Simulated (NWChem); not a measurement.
**Single-point calculation of SiBrCl3 (charge +1)**

- system: SiBrCl3, charge +1, multiplicity 2
- method: HF/6-31G, UHF (NWChem 7.3.0)

The run did not end well. The geometry is that of the parent species in another charge or spin state. The geometry comes from this level: PBE0-D4/def2-TZVP.

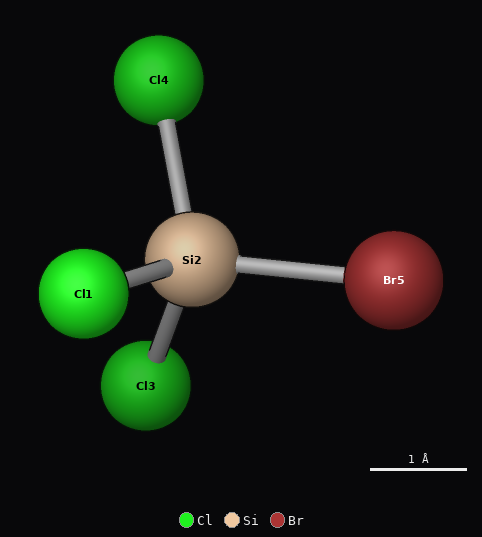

**Figure 1.** The structure as given in the input (ball-and-stick view, seen at a tilt; atoms are numbered from 1 in the order of the input). Bond lengths as drawn: Br–Si 2.19 Å and Cl–Si 2.02 Å.

### Input
```
START brcl3si
TITLE "BrCl3Si"
memory 2200 mb
charge 1
GEOMETRY units angstrom noautosym nocenter noautoz
 Cl   -0.852900   -0.217700    1.821600
 Si    0.003400   -0.042600   -0.003200
 Cl    1.690500   -1.158200   -0.059200
 Cl   -1.285700   -0.709700   -1.412800
 Br    0.494400    2.054400   -0.387900
END
BASIS "ao basis" spherical bse
 * library 6-31G
END
SCF
 nopen 1
 uhf
 thresh 1e-08
 maxiter 80
 print low
END
TASK scf energy
```

Hardware: 1 thread of Intel Xeon @ 2.50GHz (Skylake/Cascade Lake), 16 GiB of memory available, shared host.

Launched with:
```bash
nwchem brcl3si.nw > brcl3si.out
```

### The program's output
```
Northwest Computational Chemistry Package (NWChem) 7.3.0
             --------------------------------------------------------

           Job information
           ---------------

    nwchem branch   = 7.3.0
    use scalapack   = T
    input           = brcl3si.nw
    prefix          = brcl3si.
    data base       = ./brcl3si.db
    status          = startup
    nproc           =        1

           Memory information
           ------------------

    heap     =     72089598 doubles =      550.0 Mbytes
    stack    =     72089595 doubles =      550.0 Mbytes
    global   =    144179200 doubles =     1100.0 Mbytes (distinct from heap & stack)
    total    =    288358393 doubles =     2200.0 Mbytes
    verify   = yes
    hardfail = no

           Directory information
           ---------------------

  0 permanent = .
  0 scratch   = .

                                NWChem Input Module
                                -------------------

                                      BrCl3Si
                                      -------

 Scaling coordinates for geometry "geometry" by  1.889725989
 (inverse scale =  0.529177249)

                             Geometry "geometry" -> ""
                             -------------------------

 Output coordinates in angstroms (scale by  1.889725989 to convert to a.u.)

  No.       Tag          Charge          X              Y              Z
 ---- ---------------- ---------- -------------- -------------- --------------
    1 Cl                  17.0000    -0.85290000    -0.21770000     1.82160000
    2 Si                  14.0000     0.00340000    -0.04260000    -0.00320000
    3 Cl                  17.0000     1.69050000    -1.15820000    -0.05920000
    4 Cl                  17.0000    -1.28570000    -0.70970000    -1.41280000
    5 Br                  35.0000     0.49440000     2.05440000    -0.38790000

      Atomic Mass
      -----------

      Cl                34.968850
      Si                27.976930
      Br                79.916500

 Effective nuclear repulsion energy (a.u.)     718.5685783797

            Nuclear Dipole moment (a.u.)
            ----------------------------
        X                 Y               Z
 ---------------- ---------------- ----------------
    18.3944038002    67.7512120330   -14.5095051129

            XYZ format geometry
            -------------------
     5
 geometry
 Cl                   -0.85290000    -0.21770000     1.82160000
 Si                    0.00340000    -0.04260000    -0.00320000
 Cl                    1.69050000    -1.15820000    -0.05920000
 Cl                   -1.28570000    -0.70970000    -1.41280000
 Br                    0.49440000     2.05440000    -0.38790000

 ==============================================================================
                                internuclear distances
 ------------------------------------------------------------------------------
       center one      |      center two      | atomic units |  angstroms
 ------------------------------------------------------------------------------
    2 Si               |   1 Cl               |     3.82351  |     2.02332
    3 Cl               |   2 Si               |     3.82361  |     2.02336
    4 Cl               |   2 Si               |     3.82350  |     2.02331
    5 Br               |   2 Si               |     4.13435  |     2.18780
 ------------------------------------------------------------------------------
                         number of included internuclear distances:          4
 ==============================================================================

 ==============================================================================
                                 internuclear angles
 ------------------------------------------------------------------------------
        center 1       |       center 2       |       center 3       |  degrees
 ------------------------------------------------------------------------------
    1 Cl               |   2 Si               |   3 Cl               |   109.28
    1 Cl               |   2 Si               |   4 Cl               |   109.28
    1 Cl               |   2 Si               |   5 Br               |   109.66
    3 Cl               |   2 Si               |   4 Cl               |   109.28
    3 Cl               |   2 Si               |   5 Br               |   109.66
    4 Cl               |   2 Si               |   5 Br               |   109.66
 ------------------------------------------------------------------------------
                            number of included internuclear angles:          6
 ==============================================================================

 Summary of "ao basis" -> "" (spherical)
 ------------------------------------------------------------------------------
       Tag                 Description            Shells   Functions and Types
 ---------------- ------------------------------  ------  ---------------------
 *                           6-31G                    on all atoms

                      Basis "ao basis" -> "ao basis" (spherical)
                      -----
  [basis functions not shown]

 Summary of "ao basis" -> "ao basis" (spherical)
 ------------------------------------------------------------------------------
       Tag                 Description            Shells   Functions and Types
 ---------------- ------------------------------  ------  ---------------------
 Cl                          6-31G                   7       13   4s3p
 Si                          6-31G                   7       13   4s3p
 Br                          6-31G                  11       27   5s4p2d

                                 NWChem SCF Module
                                 -----------------

                                      BrCl3Si

  ao basis        = "ao basis"
  functions       =    79
  atoms           =     5
  alpha electrons =    50
  beta  electrons =    49
  charge          =   1.00
  wavefunction    = UHF
  input vectors   = atomic
  output vectors  = ./brcl3si.movecs
  use symmetry    = F
  symmetry adapt  = F

 Forming initial guess at       0.1s

 Starting SCF solution at       1.7s

  ga_iter_lsolve: convergence stagnant ... aborting solve
```

### Outcome

| quantity | value |
| --- | --- |
| outcome | stopped at the time limit |
| basis functions | 79 |
| wall time | 1.9 min |
| peak memory | 0.097 GiB |

The run was cut off by its time limit, so the output is incomplete.
